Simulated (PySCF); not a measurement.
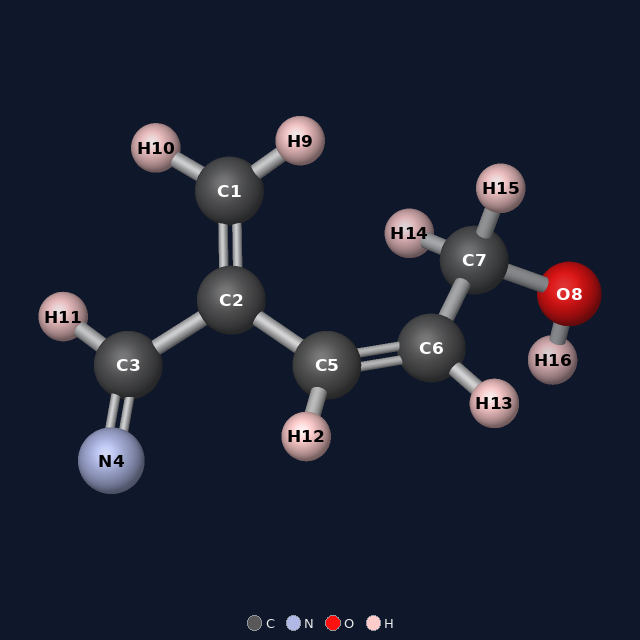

State: neutral, doublet. The geometry was computed by an optimisation with GFN2-xTB. No frequency run is at hand to confirm it as a minimum. Method: UKS B3LYP, pcH-1 on C H N O, non-relativistic (PySCF 2.14.0).

Give the isotropic hyperfine couplings (Fermi-contact term alone) of C1, C2, C3, N4, C5, C6, C7, O8, H9, H10, H11, H12, H13, H14, H15, H16.

```
atom  isotope  a_iso (MHz)
  C1      13C         −6.4
  C2      13C         96.9
  C3      13C        −67.0
  N4      14N         22.5
  C5      13C         −4.2
  C6      13C          0.2
  C7      13C          0.0
  O8      17O         −0.1
  H9       1H          9.8
 H10       1H          3.8
 H11       1H        258.7
 H12       1H          1.3
 H13       1H          2.2
 H14       1H          0.0
 H15       1H          1.0
 H16       1H          0.1
```

Run time: the PySCF run behind this (16 atoms in its input) needed 67 s (wall time) on one thread of Arm Neoverse V2, with a peak memory of 1.1 GiB. The host was shared with other jobs, which can slow a run.
